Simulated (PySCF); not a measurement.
## Excited-state calculation of C5H14OSi

- system: C5H14OSi, SMILES CCC(C)(C)O[SiH3]
- method: TDDFT PBE0/def2-SVPD, vertical, gas phase, core orbitals frozen in the response (PySCF 2.14.0)

The run did not end well. The geometry comes from this level: GFN2-xTB.

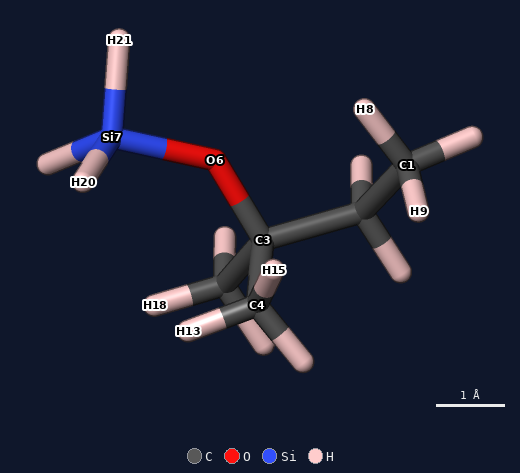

Figure 1. The input geometry (stick view, seen at a tilt; atoms are numbered from 1 in the order of the input). Bond lengths as drawn: C–C 1.52 to 1.54 Å, C–H 1.09 Å, C–O 1.41 Å, H–Si 1.46 to 1.47 Å and O–Si 1.61 Å.

Input:
```
{"job": {"kind": "uv", "xc": "PBE0", "basis": "def2-SVPD", "nstates": 25, "ntriplets": 5, "tda": false, "scf": {"max_cycle": 8}}, "charge": 0, "multiplicity": 1}
C     -2.097570     1.114928     0.137919
C     -1.458668    -0.209243     0.540770
C     -0.021530    -0.385400     0.011525
C      0.021595    -0.329429    -1.516385
C      0.533501    -1.728590     0.494530
O      0.740343     0.664214     0.556448
Si     2.279276     1.120769     0.438123
H     -1.434473     1.937452     0.393228
H     -2.301498     1.146358    -0.929322
H     -3.038134     1.250215     0.667147
H     -1.414228    -0.261503     1.630595
H     -2.069164    -1.041678     0.186360
H      1.017347    -0.590810    -1.866466
H     -0.696847    -1.025912    -1.940429
H     -0.207128     0.675636    -1.858805
H     -0.087799    -2.546293     0.139027
H      0.559417    -1.747584     1.581425
H      1.546051    -1.866328     0.123070
H      3.212565     0.102899     0.935300
H      2.670539     1.436694    -0.940642
H      2.237485     2.300550     1.288664
```

The first line tells a small driver script what to run in PySCF; the rest is the geometry in Å.

Machine: 1 CPU thread, shared host.

Launch command:
```bash
OMP_NUM_THREADS=1 python <driver script> task.json out
```

Output:
```
final grid: 154384 points
cycle   1  E = -562.8696955589  dE =  5.216e-01  |g| = 7.185e-01  |ddm| = 1.511e+01
cycle   2  E = -562.7237224361  dE =  1.460e-01  |g| = 1.121e+00  |ddm| = 5.460e+00
cycle   3  E = -562.9751161858  dE = -2.514e-01  |g| = 1.388e-01  |ddm| = 3.746e+00
cycle   4  E = -562.9789976238  dE = -3.881e-03  |g| = 3.558e-02  |ddm| = 3.755e-01
cycle   5  E = -562.9793015699  dE = -3.039e-04  |g| = 4.289e-03  |ddm| = 2.224e-01
cycle   6  E = -562.9793053814  dE = -3.812e-06  |g| = 1.555e-03  |ddm| = 1.665e-02
cycle   7  E = -562.9793059749  dE = -5.934e-07  |g| = 2.564e-04  |ddm| = 5.032e-03
cycle   8  E = -562.9793059911  dE = -1.620e-08  |g| = 5.120e-05  |ddm| = 9.634e-04
SCF not converged, last energy = -562.9793059911
```

Outcome:

| quantity | value |
| --- | --- |
| outcome | not converged |
| total energy | −562.979306 hartree |
| HOMO | −7.95 eV |
| LUMO | 0.33 eV |
| dipole moment | 1.23 D |
| wall time | 44 s |
| peak memory | 0.89 GiB |

What went wrong:

Some settings of this run were drawn to be unusual or wrong. The run did not converge. At least one of its steps failed, so the values that rest on that step are not results.

Hardware: one thread of Intel Xeon at 2.7 GHz. The machine was shared with other jobs.
